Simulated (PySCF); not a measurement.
# Run report: C₃H₆FNSi, geometry relaxation

C₃H₆FNSi, computed with PBE0-D3(BJ)/def2-SVP geometry optimisation, gas phase (PySCF 2.14.0).

It belongs to a series of runs on one base structure; here: Cl replaced by F.

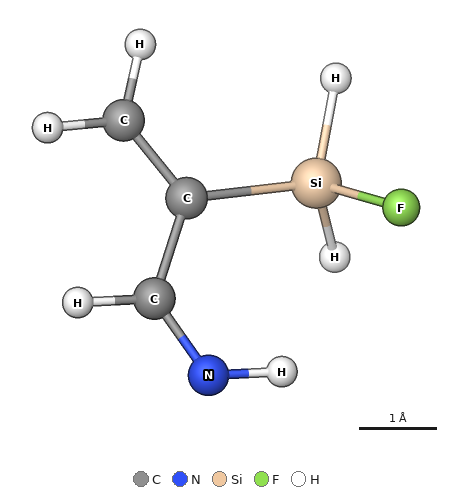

Figure 1. The input geometry (ball-and-stick view, seen at a tilt). Bond lengths as drawn: C–C 1.32 to 1.48 Å, C–H 1.07 to 1.10 Å, C–N 1.24 Å, C–Si 1.89 Å, F–Si 1.62 Å, H–N 1.01 Å and H–Si 1.44 to 1.45 Å.

### Summary

| quantity | value |
| --- | --- |
| outcome | converged |
| total energy | −561.315915 hartree |
| dipole moment | 3.43 D |
| point group | C1 |
| hardware | 1 CPU thread, shared host |
| wall time | 93 s |
| peak memory | 0.49 GiB |

### The input
```
{"job": {"xc": "PBE0", "basis": "def2-SVP", "d3": "d3bj", "grid": 1, "shake": 0.01, "kind": "geom"}, "charge": 0, "multiplicity": 1}
C      0.176970     1.509880    -0.855480
C     -0.088260     0.362480    -0.262590
C     -1.488620    -0.116650    -0.197120
N     -1.886820    -1.115900     0.415760
Si     1.307470    -0.689100     0.466310
F      1.041450    -0.826080     2.059390
H      1.158380     1.945470    -0.942200
H     -0.624100     2.136770    -1.286950
H     -2.203880     0.485540    -0.711950
H     -1.232380    -1.664400     0.946500
H      2.582890    -0.008960     0.382560
H      1.296590    -2.047340    -0.023250
```

The first line tells a small driver script what to run in PySCF; the rest is the geometry in Å.

Run as:
```bash
OMP_NUM_THREADS=1 python <driver script> task.json out
```

### Output
```
step   0  E = -561.30741697  max force = 0.043216
step   1  E = -561.31494346  max force = 0.007193
step   2  E = -561.31539905  max force = 0.004280
step   3  E = -561.31515133  max force = 0.010052
step   4  E = -561.31560664  max force = 0.001315
step   5  E = -561.31566101  max force = 0.001334
step   6  E = -561.31574351  max force = 0.000751
step   7  E = -561.31581360  max force = 0.000798
step   8  E = -561.31583241  max force = 0.001053
step   9  E = -561.31585050  max force = 0.000325
step  10  E = -561.31587865  max force = 0.001143
step  11  E = -561.31588946  max force = 0.001186
step  12  E = -561.31590915  max force = 0.000615
step  13  E = -561.31591539  max force = 0.000430
optimisation converged
```

### Trajectory as extended XYZ (Å, eV, eV/Å), 14 frames, from step=0 to step=13
```
12
Properties=species:S:1:pos:R:3:forces:R:3 step=0 energy=-15273.95280
C     0.1770    1.5099   -0.8555   -0.4272   1.5281  -0.7642
C    -0.0883    0.3625   -0.2626    0.1306  -1.3471   0.4708
C    -1.4886   -0.1167   -0.1971    2.2223   0.6783   0.0578
N    -1.8868   -1.1159    0.4158   -2.2115  -1.5825   0.7112
Si    1.3075   -0.6891    0.4663   -0.9436   0.7505   0.4683
F     1.0414   -0.8261    2.0594   -0.2058  -0.1078   0.4513
H     1.1584    1.9455   -0.9422    0.6877   0.0993   0.0221
H    -0.6241    2.1368   -1.2870    0.0726  -0.2138   0.0674
H    -2.2039    0.4855   -0.7119   -0.9465   0.7602  -0.7604
H    -1.2324   -1.6644    0.9465    0.8487  -0.1387   0.2202
H     2.5829   -0.0090    0.3826    0.6992   0.3624  -0.4165
H     1.2966   -2.0473   -0.0232    0.0736  -0.7888  -0.5279
12
Properties=species:S:1:pos:R:3:forces:R:3 step=1 energy=-15274.15761
C    -0.0439    1.7396   -0.9982    0.0960  -0.2903   0.0031
C    -0.3215    0.5925   -0.3472    0.0944   0.2769   0.1472
C    -1.7059    0.0969   -0.3017   -0.3497   0.0421  -0.0393
N    -2.1543   -0.9207    0.3145   -0.0522   0.0322  -0.0430
Si    1.0364   -0.3607    0.5205    0.0365  -0.1213  -0.3699
F     0.6970   -0.5144    2.1053    0.0563   0.0404  -0.0470
H     0.9684    2.1525   -1.0483   -0.0154   0.0235   0.0370
H    -0.8240    2.2860   -1.5371   -0.0726   0.0750  -0.0146
H    -2.4468    0.7116   -0.8626    0.1882  -0.1810   0.0825
H    -1.4213   -1.4226    0.8307    0.0028   0.0554  -0.0313
H     2.3211    0.3607    0.3126    0.0033   0.0272   0.1522
H     1.1180   -1.7392   -0.0491    0.0122   0.0199   0.1230
12
Properties=species:S:1:pos:R:3:forces:R:3 step=2 energy=-15274.17000
C    -0.0469    1.7301   -0.9972    0.0329  -0.0238   0.0030
C    -0.3191    0.5888   -0.3396   -0.0244  -0.0719   0.1641
C    -1.7117    0.0968   -0.3007   -0.2201   0.0630  -0.1579
N    -2.2009   -0.9065    0.3057    0.1406   0.0223   0.0530
Si    1.0579   -0.3653    0.4998    0.0341  -0.0348  -0.1327
F     0.7359   -0.5138    2.0873   -0.0235   0.0086   0.0479
H     0.9614    2.1527   -1.0426    0.0013  -0.0006  -0.0075
H    -0.8365    2.2864   -1.5177    0.0077   0.0020   0.0052
H    -2.4255    0.7022   -0.8917    0.0410   0.0122  -0.0158
H    -1.4891   -1.4095    0.8481    0.0292  -0.0143   0.0205
H     2.3387    0.3716    0.3268   -0.0093   0.0257   0.0162
H     1.1589   -1.7512   -0.0390   -0.0096   0.0116   0.0039
12
Properties=species:S:1:pos:R:3:forces:R:3 step=3 energy=-15274.16326
C    -0.0448    1.7246   -0.9940    0.0231   0.1915  -0.0110
C    -0.3354    0.5892   -0.3383   -0.1701   0.0613  -0.1610
C    -1.7354    0.1059   -0.3189    0.5169  -0.2404   0.2092
N    -2.1634   -0.8994    0.3270   -0.2731  -0.0322   0.0062
Si    1.0413   -0.3803    0.4818    0.0374   0.0452   0.0510
F     0.7128   -0.5362    2.0674   -0.0631  -0.0337   0.1123
H     0.9676    2.1383   -1.0277    0.0111   0.0052  -0.0312
H    -0.8276    2.3012   -1.5064    0.0663  -0.0431   0.0031
H    -2.4521    0.6764   -0.9310   -0.0728   0.0444  -0.0386
H    -1.4138   -1.3394    0.8736   -0.0524  -0.0080   0.0163
H     2.3211    0.3674    0.3542   -0.0158   0.0173  -0.0817
H     1.1528   -1.7656   -0.0485   -0.0075  -0.0076  -0.0745
12
Properties=species:S:1:pos:R:3:forces:R:3 step=4 energy=-15274.17565
C    -0.0375    1.7290   -0.9914   -0.0626   0.0199  -0.0180
C    -0.3310    0.5901   -0.3393    0.0059  -0.0447   0.0306
C    -1.7229    0.0913   -0.3126    0.0676   0.0396   0.0107
N    -2.1870   -0.9013    0.3299   -0.0130   0.0208   0.0173
Si    1.0465   -0.3718    0.4846    0.0298   0.0005  -0.0111
F     0.7132   -0.5421    2.0694   -0.0173  -0.0207   0.0374
H     0.9760    2.1400   -1.0292    0.0003  -0.0062   0.0101
H    -0.8158    2.3002   -1.5131    0.0086  -0.0024  -0.0102
H    -2.4349    0.6703   -0.9274   -0.0234  -0.0035  -0.0394
H    -1.4636   -1.3600    0.8964    0.0025  -0.0023  -0.0029
H     2.3192    0.3856    0.3415   -0.0023   0.0017  -0.0103
H     1.1609   -1.7491   -0.0695    0.0040  -0.0027  -0.0144
12
Properties=species:S:1:pos:R:3:forces:R:3 step=5 energy=-15274.17713
C    -0.0440    1.7267   -0.9902    0.0686  -0.0085   0.0061
C    -0.3255    0.5861   -0.3352   -0.0468   0.0202  -0.0066
C    -1.7181    0.0938   -0.3156   -0.0237  -0.0257   0.0169
N    -2.1983   -0.8845    0.3368    0.0011   0.0049   0.0194
Si    1.0550   -0.3757    0.4858   -0.0063   0.0004  -0.0190
F     0.7164   -0.5671    2.0682   -0.0042  -0.0073  -0.0047
H     0.9677    2.1420   -1.0262   -0.0022   0.0202  -0.0057
H    -0.8245    2.2904   -1.5162    0.0016  -0.0081   0.0026
H    -2.4205    0.6662   -0.9495    0.0040  -0.0097  -0.0140
H    -1.4857   -1.3408    0.9189    0.0083   0.0068  -0.0012
H     2.3228    0.3907    0.3486   -0.0021   0.0007   0.0086
H     1.1776   -1.7456   -0.0861    0.0018   0.0062  -0.0023
12
Properties=species:S:1:pos:R:3:forces:R:3 step=6 energy=-15274.17938
C    -0.0401    1.7261   -0.9891    0.0249  -0.0124   0.0002
C    -0.3267    0.5855   -0.3357    0.0122   0.0347  -0.0124
C    -1.7178    0.0901   -0.3199   -0.0386  -0.0123  -0.0132
N    -2.2024   -0.8667    0.3606    0.0081  -0.0067   0.0198
Si    1.0545   -0.3808    0.4785   -0.0235  -0.0001  -0.0022
F     0.7020   -0.6085    2.0543    0.0007  -0.0018  -0.0140
H     0.9697    2.1468   -1.0184    0.0034  -0.0034   0.0019
H    -0.8177    2.2878   -1.5211   -0.0072  -0.0004   0.0004
H    -2.4134    0.6364   -0.9840    0.0082  -0.0050   0.0006
H    -1.4935   -1.2966    0.9668    0.0037   0.0042   0.0069
H     2.3162    0.3996    0.3671    0.0023  -0.0031   0.0149
H     1.1925   -1.7377   -0.1199    0.0058   0.0062  -0.0029
12
Properties=species:S:1:pos:R:3:forces:R:3 step=7 energy=-15274.18128
C    -0.0345    1.7249   -0.9926   -0.0047  -0.0235   0.0050
C    -0.3300    0.5853   -0.3418    0.0410   0.0248  -0.0176
C    -1.7178    0.0793   -0.3294   -0.0280   0.0120   0.0067
N    -2.2045   -0.8343    0.4071   -0.0011   0.0064   0.0170
Si    1.0503   -0.3877    0.4645   -0.0267  -0.0127   0.0053
F     0.6654   -0.6857    2.0224   -0.0028   0.0081   0.0008
H     0.9779    2.1407   -1.0046   -0.0041   0.0136  -0.0145
H    -0.8030    2.2910   -1.5336    0.0007  -0.0080   0.0016
H    -2.4040    0.5740   -1.0417    0.0079  -0.0102  -0.0035
H    -1.5015   -1.2043    1.0585    0.0009  -0.0119  -0.0118
H     2.3012    0.4161    0.4140    0.0053  -0.0033   0.0167
H     1.2236   -1.7171   -0.1834    0.0116   0.0047  -0.0057
12
Properties=species:S:1:pos:R:3:forces:R:3 step=8 energy=-15274.18180
C    -0.0316    1.7223   -0.9991   -0.0356  -0.0066  -0.0200
C    -0.3267    0.5851   -0.3442    0.0542   0.0146  -0.0184
C    -1.7154    0.0799   -0.3303   -0.0216  -0.0042   0.0237
N    -2.2058   -0.8168    0.4248    0.0126  -0.0107  -0.0231
Si    1.0490   -0.3910    0.4655   -0.0082  -0.0047   0.0046
F     0.6443   -0.7135    2.0141   -0.0037   0.0080  -0.0001
H     0.9770    2.1469   -1.0182    0.0049  -0.0186   0.0117
H    -0.8041    2.2812   -1.5416   -0.0034   0.0023  -0.0064
H    -2.3970    0.5575   -1.0584    0.0027   0.0073   0.0106
H    -1.5032   -1.1780    1.0815   -0.0112   0.0099   0.0058
H     2.2976    0.4177    0.4458    0.0021  -0.0012   0.0129
H     1.2391   -1.7091   -0.2006    0.0073   0.0040  -0.0012
12
Properties=species:S:1:pos:R:3:forces:R:3 step=9 energy=-15274.18229
C    -0.0311    1.7195   -1.0063   -0.0155  -0.0041  -0.0167
C    -0.3247    0.5849   -0.3469    0.0143   0.0025  -0.0021
C    -1.7147    0.0812   -0.3291   -0.0041  -0.0076   0.0096
N    -2.2050   -0.8159    0.4252    0.0085  -0.0039  -0.0153
Si    1.0482   -0.3896    0.4693    0.0038   0.0025   0.0033
F     0.6337   -0.7128    2.0151   -0.0069   0.0023   0.0015
H     0.9778    2.1435   -1.0263    0.0038  -0.0122   0.0036
H    -0.8039    2.2760   -1.5508   -0.0017   0.0024  -0.0041
H    -2.3968    0.5604   -1.0556    0.0004   0.0087   0.0062
H    -1.5029   -1.1781    1.0816   -0.0065   0.0050   0.0052
H     2.2968    0.4194    0.4609   -0.0002   0.0018   0.0067
H     1.2456   -1.7063   -0.1977    0.0041   0.0025   0.0021
12
Properties=species:S:1:pos:R:3:forces:R:3 step=10 energy=-15274.18305
C    -0.0269    1.7065   -1.0328    0.0274   0.0006  -0.0090
C    -0.3192    0.5830   -0.3549   -0.0588  -0.0243   0.0253
C    -1.7121    0.0842   -0.3278    0.0275   0.0107  -0.0053
N    -2.2042   -0.8114    0.4266   -0.0079  -0.0033   0.0013
Si    1.0454   -0.3822    0.4858    0.0244   0.0141  -0.0013
F     0.5938   -0.7117    2.0199   -0.0065  -0.0063   0.0023
H     0.9838    2.1258   -1.0604   -0.0016   0.0060  -0.0055
H    -0.8001    2.2559   -1.5839    0.0047  -0.0027  -0.0039
H    -2.3949    0.5695   -1.0493   -0.0051   0.0026  -0.0078
H    -1.5040   -1.1770    1.0826    0.0039  -0.0017   0.0012
H     2.2897    0.4331    0.5158   -0.0068   0.0073  -0.0060
H     1.2718   -1.6936   -0.1823   -0.0011  -0.0029   0.0086
12
Properties=species:S:1:pos:R:3:forces:R:3 step=11 energy=-15274.18335
C    -0.0231    1.6971   -1.0464    0.0320   0.0006  -0.0047
C    -0.3180    0.5813   -0.3572   -0.0610  -0.0262   0.0286
C    -1.7120    0.0853   -0.3282    0.0275   0.0094  -0.0165
N    -2.2066   -0.8092    0.4258   -0.0093  -0.0006   0.0060
Si    1.0441   -0.3762    0.4965    0.0171   0.0145   0.0017
F     0.5764   -0.7083    2.0253   -0.0017  -0.0061   0.0015
H     0.9882    2.1147   -1.0761   -0.0016   0.0074  -0.0081
H    -0.7943    2.2415   -1.6053    0.0040  -0.0025  -0.0021
H    -2.3935    0.5725   -1.0498   -0.0048  -0.0005  -0.0071
H    -1.5081   -1.1766    1.0825    0.0061  -0.0014  -0.0004
H     2.2832    0.4464    0.5408   -0.0058   0.0076  -0.0073
H     1.2867   -1.6863   -0.1685   -0.0024  -0.0022   0.0082
12
Properties=species:S:1:pos:R:3:forces:R:3 step=12 energy=-15274.18388
C    -0.0109    1.6677   -1.0818    0.0213   0.0041   0.0063
C    -0.3175    0.5748   -0.3613   -0.0316  -0.0165   0.0136
C    -1.7132    0.0851   -0.3339    0.0129   0.0088  -0.0266
N    -2.2165   -0.8024    0.4225   -0.0076   0.0034   0.0144
Si    1.0403   -0.3569    0.5282   -0.0070   0.0058   0.0100
F     0.5363   -0.6964    2.0440    0.0096   0.0008  -0.0014
H     1.0022    2.0809   -1.1147   -0.0008   0.0052  -0.0066
H    -0.7741    2.1979   -1.6647    0.0010  -0.0034  -0.0022
H    -2.3885    0.5717   -1.0621   -0.0006  -0.0086  -0.0061
H    -1.5236   -1.1680    1.0858    0.0073  -0.0044  -0.0011
H     2.2603    0.4912    0.6026   -0.0009   0.0047  -0.0048
H     1.3284   -1.6636   -0.1253   -0.0038   0.0002   0.0046
12
Properties=species:S:1:pos:R:3:forces:R:3 step=13 energy=-15274.18405
C    -0.0036    1.6499   -1.1002    0.0039   0.0028   0.0112
C    -0.3192    0.5705   -0.3628    0.0013  -0.0040  -0.0026
C    -1.7147    0.0819   -0.3403    0.0003  -0.0009  -0.0221
N    -2.2229   -0.7994    0.4203   -0.0005   0.0021   0.0067
Si    1.0371   -0.3430    0.5478   -0.0165  -0.0011   0.0118
F     0.5209   -0.6821    2.0596    0.0100   0.0068  -0.0024
H     1.0102    2.0614   -1.1311   -0.0008   0.0026  -0.0052
H    -0.7602    2.1705   -1.7003   -0.0007  -0.0035  -0.0014
H    -2.3852    0.5622   -1.0773    0.0016  -0.0082  -0.0005
H    -1.5331   -1.1607    1.0893    0.0025   0.0013   0.0026
H     2.2455    0.5209    0.6293    0.0026   0.0014  -0.0006
H     1.3482   -1.6498   -0.0950   -0.0037   0.0009   0.0024
```

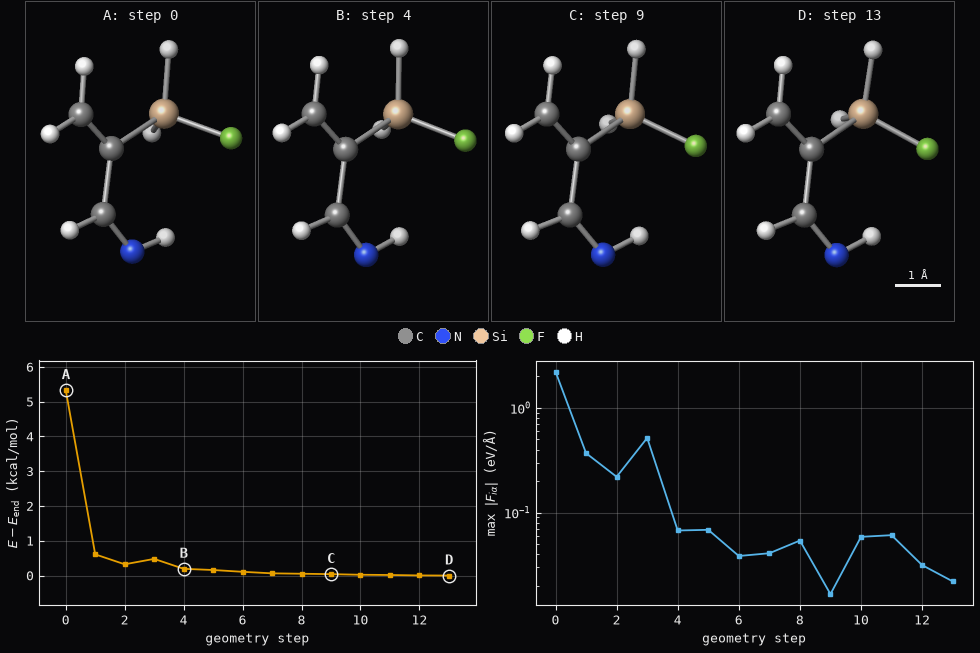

Figure 2. Frames of the relaxation (ball-and-stick view, seen at a tilt) above the curves, on which the letters mark them (steps are counted from 0).

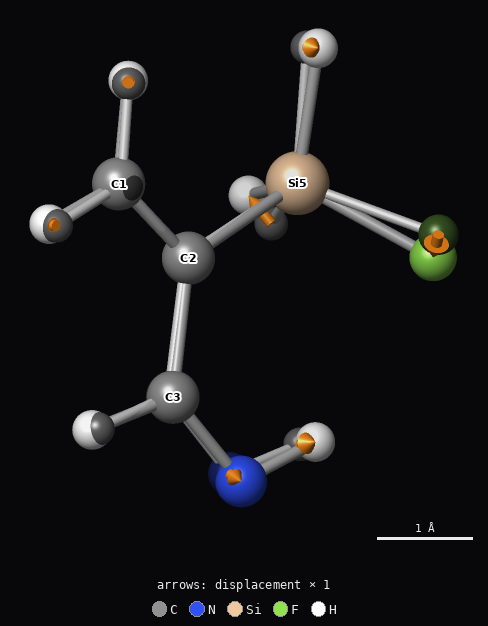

Figure 3. Start (faint) and end (solid) with the displacements as orange arrows, at true length (ball-and-stick view, seen at a tilt). The two geometries are laid on each other by the best rigid fit. The atom that moves furthest after the best rigid fit is H12 (0.38 Å). By element the largest moves are H 0.38 Å, F 0.36 Å, N 0.18 Å, C 0.05 Å, Si 0.02 Å. Distances before and after: Si5–H12 1.444 → 1.489 Å, Si5–H11 1.448 → 1.488 Å, C3–H9 1.067 → 1.106 Å, C3–N4 1.238 → 1.270 Å. Among the angles that change: C3–N4–H10 119.5° → 111.4°, F6–Si5–H11 104.0° → 109.1°, H11–Si5–H12 115.4° → 111.3°. Over 13 geometry steps the energy falls by 5.33 kcal/mol. The largest force component goes from 2.2 to 0.022 eV/Å. (Atoms are counted from 1 in the order of the input.)

Hardware: one thread of Arm Neoverse V1. The machine was shared with other jobs.
